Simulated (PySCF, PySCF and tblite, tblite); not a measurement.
# C₁₃H₁₆O₂: conformers and averaged spectra, part 2 of 2

PySCF and tblite. Atoms count from 0.

### Step 7. Shieldings, conformer 2: KT2/6-31G*

Job settings and geometry (Å):

```
{"job": {"xc": "KT2", "basis": "6-31G*", "kind": "nmr", "pop": false}, "charge": 0, "multiplicity": 1}
O     -0.967280    -1.961719     1.289510
C     -0.967715    -1.073216     0.469949
O      0.132625    -0.608572    -0.125324
C      1.383420    -1.198267     0.251505
C      2.351368    -1.015284    -0.914602
C      2.671648     0.461188    -1.132847
C      3.234131     1.083973     0.140788
C      2.234003     0.933367     1.282732
C      1.920456    -0.540023     1.523945
C     -2.195453    -0.378175     0.005137
C     -2.151080     0.643119    -0.939727
C     -3.320847     1.263069    -1.337721
C     -4.536267     0.870422    -0.799305
C     -4.584515    -0.145933     0.141784
C     -3.418656    -0.769037     0.543888
H      1.206063    -2.265560     0.442384
H      3.266307    -1.565805    -0.688679
H      1.909806    -1.439679    -1.818008
H      3.388021     0.562177    -1.950533
H      1.756992     0.984392    -1.416299
H      4.170121     0.587302     0.407998
H      3.450414     2.140898    -0.027182
H      2.633854     1.376753     2.196627
H      1.311780     1.459728     1.027142
H      2.825334    -1.070621     1.825913
H      1.181479    -0.648131     2.319958
H     -1.202060     0.942756    -1.355817
H     -3.287031     2.055650    -2.070819
H     -5.447301     1.358239    -1.113996
H     -5.532046    -0.450814     0.560622
H     -3.429595    -1.562711     1.275611
```

Output:

```text
coarse grid: 26216 points
cycle   1  E = -666.6914723837  dE =  2.215e+00  |g| = 1.138e+00  |ddm| = 5.435e+00
cycle   2  E = -665.8267777580  dE =  8.647e-01  |g| = 2.275e+00  |ddm| = 3.695e+00
cycle   3  E = -666.8931033537  dE = -1.066e+00  |g| = 6.246e-01  |ddm| = 2.949e+00
cycle   4  E = -666.9755157220  dE = -8.241e-02  |g| = 1.714e-01  |ddm| = 7.409e-01
cycle   5  E = -666.9800928329  dE = -4.577e-03  |g| = 7.910e-02  |ddm| = 2.163e-01
cycle   6  E = -666.9814769886  dE = -1.384e-03  |g| = 2.141e-02  |ddm| = 1.020e-01
cycle   7  E = -666.9815778861  dE = -1.009e-04  |g| = 9.500e-03  |ddm| = 3.320e-02
cycle   8  E = -666.9816034881  dE = -2.560e-05  |g| = 2.374e-03  |ddm| = 1.264e-02
cycle   9  E = -666.9816049569  dE = -1.469e-06  |g| = 7.106e-04  |ddm| = 3.769e-03
final grid: 254072 points
cycle  10  E = -666.7094371775  dE = -3.187e-04  |g| = 1.410e-02  |ddm| = 9.434e-02
cycle  11  E = -666.7093734066  dE =  6.377e-05  |g| = 2.127e-02  |ddm| = 4.016e-02
cycle  12  E = -666.7094808265  dE = -1.074e-04  |g| = 6.111e-03  |ddm| = 2.690e-02
cycle  13  E = -666.7094885781  dE = -7.752e-06  |g| = 1.362e-03  |ddm| = 6.580e-03
cycle  14  E = -666.7094889654  dE = -3.873e-07  |g| = 3.189e-04  |ddm| = 1.437e-03
cycle  15  E = -666.7094889865  dE = -2.106e-08  |g| = 1.192e-04  |ddm| = 4.577e-04
cycle  16  E = -666.7094889895  dE = -2.980e-09  |g| = 4.127e-05  |ddm| = 1.578e-04
cycle  17  E = -666.7094889899  dE = -3.954e-10  |g| = 1.680e-05  |ddm| = 5.856e-05
converged SCF energy = -666.7094889899

GIAO shielding tensors (ppm)
atom      isotropic    diamagn.    paramagn.     s11        s22        s33       span
  0 O       -6.833     402.338    -409.171   -228.342   -130.762    338.605    566.947
  1 C       48.164     252.387    -204.223    -26.782     82.672     88.602    115.384
  2 O      144.726     404.556    -259.830     -4.130    204.490    233.818    237.948
  3 C      127.290     239.337    -112.047     95.856    125.862    160.153     64.297
  4 C      161.461     247.596     -86.135    153.567    162.389    168.428     14.861
  5 C      169.449     247.380     -77.931    162.445    169.195    176.706     14.262
  6 C      165.647     244.739     -79.092    162.443    165.130    169.367      6.924
  7 C      170.152     247.664     -77.511    162.068    169.597    178.792     16.724
  8 C      161.992     247.993     -86.001    151.115    164.343    170.518     19.403
  9 C       79.380     253.504    -174.123      3.375     66.164    168.602    165.227
 10 C       81.241     267.302    -186.061     -1.679     61.370    184.033    185.712
 11 C       82.454     256.927    -174.473     -4.612     70.158    181.816    186.427
 12 C       79.030     252.738    -173.707    -10.080     63.938    183.232    193.312
 13 C       82.170     253.747    -171.576     -4.169     68.615    182.065    186.234
 14 C       79.458     259.173    -179.715     -8.718     60.604    186.490    195.207
 15 H       26.773      31.418      -4.645     22.982     27.632     29.706      6.724
 16 H       30.535      31.686      -1.151     27.084     28.632     35.889      8.804
 17 H       30.216      31.396      -1.181     26.661     28.621     35.365      8.704
 18 H       30.530      30.423       0.107     26.088     28.361     37.139     11.051
 19 H       30.068      32.583      -2.515     26.057     29.507     34.640      8.583
 20 H       30.763      30.616       0.147     27.233     28.882     36.173      8.941
 21 H       30.369      29.589       0.780     26.230     28.099     36.777     10.547
 22 H       30.698      30.986      -0.288     25.881     28.882     37.331     11.450
 23 H       30.309      33.029      -2.720     26.613     30.257     34.058      7.446
 24 H       30.723      32.239      -1.516     27.363     28.700     36.106      8.743
 25 H       29.907      32.134      -2.227     25.179     29.963     34.578      9.398
 26 H       24.380      39.024     -14.644     18.956     23.981     30.203     11.247
 27 H       25.162      29.737      -4.575     21.229     25.850     28.406      7.177
 28 H       25.089      23.273       1.815     21.649     26.003     27.614      5.965
 29 H       25.100      24.083       1.017     21.276     26.268     27.755      6.479
 30 H       24.327      31.913      -7.586     19.770     24.193     29.019      9.248
```

Run time: 1.7 min. Hardware: 1 thread of Arm Neoverse V2, shared host; peak memory 1 GiB.

In short: HOMO -6.12 eV, LUMO -1.78 eV; dipole 1.97 D.

### Step 8. Single-point energy, conformer 2: PBE0/6-31G*

The job, as its differences from that of step 7:

```diff
@@ -1,2 +1,2 @@
-{"job": {"xc": "KT2", "basis": "6-31G*", "kind": "nmr", "pop": false}, "charge": 0, "multiplicity": 1}
+{"job": {"xc": "PBE0", "basis": "6-31G*", "kind": "sp"}, "charge": 0, "multiplicity": 1}
 O     -0.967280    -1.961719     1.289510
```

Output:

```text
coarse grid: 26216 points
cycle   1  E = -654.6723628676  dE =  2.660e+00  |g| = 9.541e-01  |ddm| = 5.391e+00
cycle   2  E = -654.3590995011  dE =  3.133e-01  |g| = 1.604e+00  |ddm| = 2.249e+00
cycle   3  E = -654.8458719926  dE = -4.868e-01  |g| = 3.137e-01  |ddm| = 1.575e+00
cycle   4  E = -654.8655079381  dE = -1.964e-02  |g| = 9.118e-02  |ddm| = 3.572e-01
cycle   5  E = -654.8669242050  dE = -1.416e-03  |g| = 3.047e-02  |ddm| = 8.960e-02
cycle   6  E = -654.8671282938  dE = -2.041e-04  |g| = 7.079e-03  |ddm| = 3.423e-02
cycle   7  E = -654.8671390209  dE = -1.073e-05  |g| = 2.445e-03  |ddm| = 8.984e-03
cycle   8  E = -654.8671405064  dE = -1.485e-06  |g| = 7.288e-04  |ddm| = 3.014e-03
final grid: 254072 points
cycle   9  E = -654.7345107990  dE = -7.049e-05  |g| = 1.381e-02  |ddm| = 4.830e-02
cycle  10  E = -654.7344743091  dE =  3.649e-05  |g| = 1.937e-02  |ddm| = 3.145e-02
cycle  11  E = -654.7345551116  dE = -8.080e-05  |g| = 2.838e-03  |ddm| = 1.868e-02
cycle  12  E = -654.7345566040  dE = -1.492e-06  |g| = 8.233e-04  |ddm| = 2.889e-03
cycle  13  E = -654.7345567314  dE = -1.274e-07  |g| = 2.031e-04  |ddm| = 8.651e-04
cycle  14  E = -654.7345567393  dE = -7.952e-09  |g| = 6.042e-05  |ddm| = 2.409e-04
cycle  15  E = -654.7345567401  dE = -7.628e-10  |g| = 1.780e-05  |ddm| = 7.395e-05
converged SCF energy = -654.7345567401
```

Run time: 33 s. Hardware: 1 thread of Arm Neoverse V2, shared host; peak memory 1 GiB.

This run: HOMO -7.29 eV, LUMO -0.96 eV; dipole 2.02 D.

### Step 9. Shieldings, conformer 3: KT2/6-31G*

Job settings and geometry (Å):

```
{"job": {"xc": "KT2", "basis": "6-31G*", "kind": "nmr", "pop": false}, "charge": 0, "multiplicity": 1}
O     -0.187742     1.586581    -0.102553
C     -0.844153     0.571880    -0.077744
O     -0.344959    -0.662177     0.025174
C      1.073712    -0.866804     0.117366
C      1.813090    -0.385834    -1.130302
C      3.291576    -0.746750    -1.022833
C      3.901291    -0.127706     0.231427
C      3.151146    -0.594803     1.475349
C      1.672358    -0.233541     1.372507
C     -2.329004     0.564772    -0.159680
C     -2.983821     1.789130    -0.269853
C     -4.362333     1.835082    -0.348894
C     -5.095560     0.659369    -0.318980
C     -4.448348    -0.561499    -0.209440
C     -3.068982    -0.613955    -0.129927
H      1.153498    -1.959337     0.188305
H      1.368754    -0.846764    -2.015580
H      1.702785     0.695898    -1.214194
H      3.400860    -1.833484    -0.982950
H      3.818129    -0.389021    -1.909303
H      4.955219    -0.402294     0.307496
H      3.840335     0.960081     0.161995
H      3.256415    -1.677700     1.579464
H      3.577440    -0.129067     2.365621
H      1.128477    -0.586930     2.251760
H      1.560798     0.849631     1.311829
H     -2.390379     2.690766    -0.291044
H     -4.867110     2.785986    -0.434027
H     -6.173490     0.694108    -0.380610
H     -5.023339    -1.475628    -0.186275
H     -2.558688    -1.560506    -0.044512
```

Output:

```text
coarse grid: 26216 points
cycle   1  E = -666.6924570151  dE =  2.208e+00  |g| = 1.131e+00  |ddm| = 5.445e+00
cycle   2  E = -665.8345501977  dE =  8.579e-01  |g| = 2.269e+00  |ddm| = 3.609e+00
cycle   3  E = -666.8800448015  dE = -1.045e+00  |g| = 6.598e-01  |ddm| = 2.924e+00
cycle   4  E = -666.9732440519  dE = -9.320e-02  |g| = 1.615e-01  |ddm| = 7.608e-01
cycle   5  E = -666.9770543205  dE = -3.810e-03  |g| = 8.131e-02  |ddm| = 2.054e-01
cycle   6  E = -666.9785082275  dE = -1.454e-03  |g| = 2.192e-02  |ddm| = 1.023e-01
cycle   7  E = -666.9786178943  dE = -1.097e-04  |g| = 9.323e-03  |ddm| = 3.418e-02
cycle   8  E = -666.9786424216  dE = -2.453e-05  |g| = 2.480e-03  |ddm| = 1.267e-02
cycle   9  E = -666.9786440385  dE = -1.617e-06  |g| = 7.059e-04  |ddm| = 3.863e-03
final grid: 254072 points
cycle  10  E = -666.7073586405  dE = -3.242e-04  |g| = 1.387e-02  |ddm| = 1.005e-01
cycle  11  E = -666.7073055028  dE =  5.314e-05  |g| = 1.988e-02  |ddm| = 3.879e-02
cycle  12  E = -666.7074046859  dE = -9.918e-05  |g| = 4.564e-03  |ddm| = 2.476e-02
cycle  13  E = -666.7074089544  dE = -4.269e-06  |g| = 1.321e-03  |ddm| = 5.339e-03
cycle  14  E = -666.7074093226  dE = -3.682e-07  |g| = 2.679e-04  |ddm| = 1.405e-03
cycle  15  E = -666.7074093377  dE = -1.507e-08  |g| = 1.080e-04  |ddm| = 4.583e-04
cycle  16  E = -666.7074093408  dE = -3.137e-09  |g| = 4.137e-05  |ddm| = 1.652e-04
cycle  17  E = -666.7074093413  dE = -4.643e-10  |g| = 9.908e-06  |ddm| = 5.051e-05
converged SCF energy = -666.7074093413

GIAO shielding tensors (ppm)
atom      isotropic    diamagn.    paramagn.     s11        s22        s33       span
  0 O      -16.107     405.688    -421.795   -238.124   -126.243    316.047    554.171
  1 C       47.625     255.395    -207.770    -25.642     83.002     85.514    111.156
  2 O      135.366     404.763    -269.397     14.790    154.356    236.951    222.161
  3 C      116.062     240.479    -124.418     86.478    104.905    156.802     70.324
  4 C      162.686     251.284     -88.598    152.863    165.723    169.472     16.609
  5 C      166.018     244.615     -78.598    161.565    163.924    172.564     11.000
  6 C      166.649     244.523     -77.874    163.668    165.753    170.527      6.859
  7 C      166.000     244.634     -78.634    161.545    163.903    172.552     11.006
  8 C      162.673     251.285     -88.613    152.834    165.705    169.478     16.644
  9 C       78.844     253.644    -174.800      3.673     64.640    168.219    164.546
 10 C       79.701     261.937    -182.236     -9.027     60.777    187.352    196.379
 11 C       82.326     254.215    -171.889     -4.181     69.193    181.966    186.147
 12 C       79.231     251.584    -172.353     -9.852     64.192    183.353    193.204
 13 C       82.600     255.104    -172.504     -4.229     70.101    181.927    186.156
 14 C       81.140     265.744    -184.604     -2.120     61.018    184.521    186.642
 15 H       27.973      33.602      -5.629     23.743     29.515     30.661      6.918
 16 H       30.308      33.244      -2.936     25.672     30.153     35.100      9.427
 17 H       29.089      33.939      -4.850     24.094     29.911     33.263      9.169
 18 H       30.873      30.469       0.405     27.074     29.338     36.208      9.134
 19 H       30.289      29.131       1.158     25.484     28.546     36.837     11.353
 20 H       30.602      28.080       2.522     26.200     28.470     37.135     10.936
 21 H       30.818      29.579       1.239     27.971     28.443     36.041      8.070
 22 H       30.872      30.465       0.407     27.074     29.338     36.206      9.132
 23 H       30.287      29.124       1.164     25.483     28.545     36.835     11.352
 24 H       30.308      33.232      -2.924     25.672     30.154     35.097      9.425
 25 H       29.088      33.931      -4.844     24.092     29.909     33.263      9.170
 26 H       24.374      34.917     -10.543     19.818     24.023     29.282      9.464
 27 H       25.138      25.247      -0.108     21.314     26.192     27.910      6.596
 28 H       25.133      21.820       3.313     21.717     26.066     27.615      5.898
 29 H       25.228      27.292      -2.064     21.382     26.086     28.214      6.832
 30 H       24.607      37.957     -13.350     19.590     23.917     30.314     10.724
```

It took 98 s on 1 thread of Arm Neoverse V2, shared host; peak memory 1.1 GiB.

This run: HOMO -5.94 eV, LUMO -1.74 eV; dipole 1.48 D.

### Step 10. Single-point energy, conformer 3: PBE0/6-31G*

The job, as its differences from that of step 9:

```diff
@@ -1,2 +1,2 @@
-{"job": {"xc": "KT2", "basis": "6-31G*", "kind": "nmr", "pop": false}, "charge": 0, "multiplicity": 1}
+{"job": {"xc": "PBE0", "basis": "6-31G*", "kind": "sp"}, "charge": 0, "multiplicity": 1}
 O     -0.187742     1.586581    -0.102553
```

Output:

```text
coarse grid: 26216 points
cycle   1  E = -654.6717444388  dE =  2.654e+00  |g| = 9.475e-01  |ddm| = 5.404e+00
cycle   2  E = -654.3575579146  dE =  3.142e-01  |g| = 1.601e+00  |ddm| = 2.210e+00
cycle   3  E = -654.8405421062  dE = -4.830e-01  |g| = 3.261e-01  |ddm| = 1.576e+00
cycle   4  E = -654.8619657308  dE = -2.142e-02  |g| = 8.510e-02  |ddm| = 3.578e-01
cycle   5  E = -654.8631364811  dE = -1.171e-03  |g| = 3.129e-02  |ddm| = 8.081e-02
cycle   6  E = -654.8633504554  dE = -2.140e-04  |g| = 7.170e-03  |ddm| = 3.424e-02
cycle   7  E = -654.8633618287  dE = -1.137e-05  |g| = 2.337e-03  |ddm| = 9.295e-03
cycle   8  E = -654.8633631728  dE = -1.344e-06  |g| = 7.336e-04  |ddm| = 2.930e-03
final grid: 254072 points
cycle   9  E = -654.7314669976  dE = -8.127e-05  |g| = 1.358e-02  |ddm| = 5.293e-02
cycle  10  E = -654.7314326052  dE =  3.439e-05  |g| = 1.896e-02  |ddm| = 3.080e-02
cycle  11  E = -654.7315104665  dE = -7.786e-05  |g| = 2.399e-03  |ddm| = 1.796e-02
cycle  12  E = -654.7315114916  dE = -1.025e-06  |g| = 8.335e-04  |ddm| = 2.529e-03
cycle  13  E = -654.7315116229  dE = -1.312e-07  |g| = 2.282e-04  |ddm| = 8.970e-04
cycle  14  E = -654.7315116329  dE = -1.003e-08  |g| = 5.870e-05  |ddm| = 2.471e-04
cycle  15  E = -654.7315116336  dE = -6.971e-10  |g| = 1.693e-05  |ddm| = 6.753e-05
converged SCF energy = -654.7315116336
```

Wall time 33 s (1 thread of Arm Neoverse V2, shared host); peak memory 0.98 GiB.

This run: HOMO -7.24 eV, LUMO -0.93 eV; dipole 1.55 D.

### Step 11. The ensemble: properties at KT2/6-31G*

Job settings and geometry (Å):

```
{"job": {"study": "conf", "smiles": "O=C(OC1CCCCC1)c1ccccc1", "search": {"seed": 8111, "n_embed": 200, "ff_keep": 26, "window": 3.0, "nmax": 9, "temps": [150, 200, 250, 298.15, 400], "t_ref": 298.15, "order": 0.001}, "level": {"nmr": {"xc": "KT2", "basis": "6-31G*"}, "sp": {"xc": "PBE0", "basis": "6-31G*"}}, "kind": "conf"}, "charge": 0, "multiplicity": 1}
O      0.673682     1.909071    -0.758213
C      1.037123     0.890365    -0.219100
O      0.202971    -0.004929     0.318497
C     -1.201113     0.271074     0.232010
C     -1.753150    -0.210647    -1.109136
C     -3.261885     0.005244    -1.165709
C     -3.950700    -0.712931    -0.009302
C     -3.395808    -0.223921     1.325127
C     -1.887497    -0.444033     1.390524
C      2.461177     0.496057    -0.073371
C      2.840248    -0.669109     0.587341
C      4.179960    -0.993335     0.693967
C      5.144622    -0.162885     0.145187
C      4.770858     0.998271    -0.512756
C      3.433710     1.328358    -0.621999
H     -1.340987     1.357145     0.313065
H     -1.260500     0.334679    -1.916192
H     -1.521538    -1.272538    -1.221377
H     -3.474865     1.074731    -1.107624
H     -3.647226    -0.362965    -2.118146
H     -5.027053    -0.536120    -0.050503
H     -3.783587    -1.788583    -0.098745
H     -3.611650     0.840750     1.438925
H     -3.878037    -0.753940     2.148480
H     -1.486947    -0.073651     2.335897
H     -1.662374    -1.510264     1.322993
H      2.082932    -1.309220     1.011974
H      4.475458    -1.897040     1.206531
H      6.189887    -0.421556     0.231109
H      5.523470     1.644219    -0.939863
H      3.116796     2.227191    -1.129010
```

Output:

```text
conformer  sym    E(xTB)   E(DFT)   G(298.15 K)  weight  dipole/D
    1     C1      0.000    0.000    0.000   0.6090    1.908
    2     C1      0.551    0.224    0.268   0.3873    2.021
    3     Cs      0.717    2.307    3.036   0.0036    1.546

mean shielding (ppm) by class
class atoms           150 K      200 K      250 K   298.15 K      400 K
  0 O  0             -5.519     -5.608     -5.671     -5.724     -5.837
  1 C  1             47.848     47.868      47.88     47.887     47.896
  2 O  2            134.045    134.729    135.146    135.413    135.759
  3 C  3            124.341    124.526    124.632    124.688    124.726
  4 C  4,8          160.966    161.015    161.047    161.069    161.104
  5 C  5,7          167.869    167.991    168.064    168.109    168.157
  6 C  6            166.181    166.147    166.127    166.114    166.101
  7 C  9             79.519      79.51     79.503     79.499      79.49
  8 C  10,14          80.36      80.36     80.359     80.359     80.359
  9 C  11,13         82.395     82.389     82.386     82.384     82.382
 10 C  12            79.115      79.11     79.106     79.105     79.103
 11 H  15            26.942     26.932     26.926     26.924     26.926
 12 H  16,24         30.208     30.235     30.251     30.262     30.276
 13 H  17,25         30.542      30.51      30.49     30.475      30.45
 14 H  18,22         30.629     30.628     30.628     30.628     30.629
 15 H  19,23         30.283     30.277     30.273     30.271     30.268
 16 H  20            30.596     30.606     30.613     30.617     30.622
 17 H  21            30.777     30.751     30.735     30.725     30.712
 18 H  26,30         24.415     24.411     24.409     24.407     24.406
 19 H  27,29         25.158     25.156     25.155     25.154     25.154
 20 H  28             25.11     25.109     25.108     25.107     25.107
```

The search (ETKDG and KDG, MMFF94s, GFN2-xTB) embedded 200 structures, kept 10 distinct ones after the force field and 5 after xTB; 3 were carried on (window 3.0 kcal/mol at the search's own energies). Energies: PBE0/6-31G* with D3(BJ).

The conformers at 298 K:

```csv
no.,group,mirror pair,ΔE xTB,ΔE DFT,ΔG,weight (%),μ (D),O0–C1–O2–C3 (°),C1–O2–C3–C4 (°),O2–C1–C9–C10 (°),"A, B, C (GHz)"
1,C1,yes,0.00,0.00,0.00,60.9,1.91,0,85,-2,"1.82, 0.26, 0.25"
2,C1,yes,0.55,0.22,0.27,38.7,2.02,-1,155,0,"1.33, 0.33, 0.29"
3,Cs,no,0.72,2.31,3.04,0.4,1.55,0,-63,180,"1.97, 0.27, 0.26"
```

Energies in kcal/mol. ΔG holds xTB vibrations and rotation, symmetry numbers and mirror pairs.

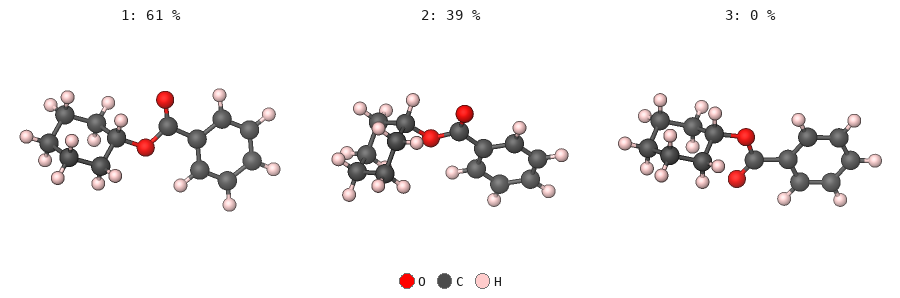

The conformers with their weights.

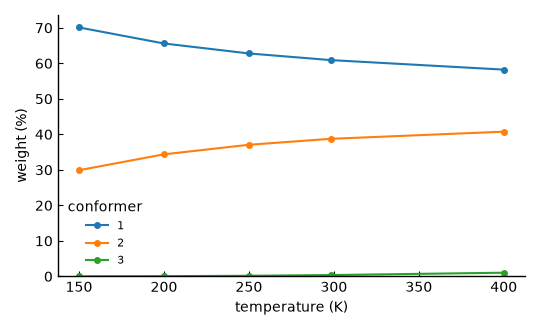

Weights against temperature.

Other ways of weighting, at the same temperature:

```csv
scheme,1,2,3,mean μ (D)
DFT free energy,61,39,0,1.95
"DFT energy, symmetry counted",59,40,1,1.95
DFT energy alone,59,40,1,1.95
"xTB energy, symmetry counted",65,26,10,1.90
xTB free energy,69,25,6,1.92
lowest conformer only,100,0,0,1.91
equal weights,33,33,33,1.82
```

Shifts against references run at the same level ($^{13}$C TMS 194.6, $^{17}$O H2O 320.2, $^{1}$H TMS 32.38 ppm of shielding), by class of atoms, at 298 K:

```csv
atoms,environment,no. 1,no. 2,no. 3,average
C1,ester carbonyl carbon,146.9,146.5,147.0,146.8
C12,aromatic CH,115.5,115.6,115.4,115.5
C9,substituted aromatic carbon,115.1,115.3,115.8,115.1
"C10, C14",aromatic CH,114.3,114.3,114.2,114.3
"C11, C13",aromatic CH,112.2,112.3,112.2,112.3
C3,sp3 CH bonded to O,71.6,67.4,78.6,70.0
"C4, C8",sp3 CH2 in a ring,34.0,32.9,32.0,33.6
C6,sp3 CH2 in a ring,28.2,29.0,28.0,28.5
"C5, C7",sp3 CH2 in a ring,27.6,24.8,28.6,26.5
"H26, H30",hydrogen on an aromatic CH,7.94,8.03,7.89,7.98
H28,hydrogen on an aromatic CH,7.27,7.30,7.25,7.28
"H27, H29",hydrogen on an aromatic CH,7.21,7.25,7.20,7.23
H15,hydrogen on an sp3 CH bonded to O,5.37,5.61,4.41,5.46
"H16, H24",hydrogen on an sp3 CH2 in a ring,2.36,1.75,2.08,2.12
"H19, H23",hydrogen on an sp3 CH2 in a ring,2.06,2.20,2.10,2.11
"H17, H25",hydrogen on an sp3 CH2 in a ring,1.64,2.32,3.30,1.91
H20,hydrogen on an sp3 CH2 in a ring,1.86,1.62,1.78,1.77
"H18, H22",hydrogen on an sp3 CH2 in a ring,1.75,1.77,1.51,1.76
H21,hydrogen on an sp3 CH2 in a ring,1.43,2.02,1.57,1.66
O0,ester carbonyl oxygen,325.1,327.0,336.3,325.9
O2,ester alkoxy oxygen,190.7,175.5,184.8,184.8
```

Effective distances for nuclear Overhauser effects, ⟨r⁻⁶⟩^(−1/6) over all pairs of two classes (Å): H20···H21 1.77; H16···H17 1.98; H18···H19 1.98; H15···H16 2.46; H27···H28 2.46; H18···H20 2.48; H19···H21 2.48; H19···H20 2.63.

### Step 12. Summary of results

What follows sums up all 2 parts.

| quantity | value |
| --- | --- |
| conformers | 3; the first in weight is no. 1 (C1), 61 % at 298 K |
| root-mean-square dipole | 1.95 D |
| averaged $^{13}$C shifts (KT2/6-31G*) | 146.8, 115.5, 115.1, 114.3, 112.3, 70.0, 33.6, 28.5, 26.5 ppm |
| averaged $^{1}$H shifts (KT2/6-31G*) | 7.98, 7.28, 7.23, 5.46, 2.12, 2.11, 1.91, 1.77, 1.76, 1.66 ppm |

At 298 K conformer 1 holds 61 % of the ensemble (70 % at 150 K, 58 % at 400 K). Among conformers over 5 %, H17, H25 differ by 0.68 ppm, while the average moves by 0.09 ppm from 150 to 400 K.
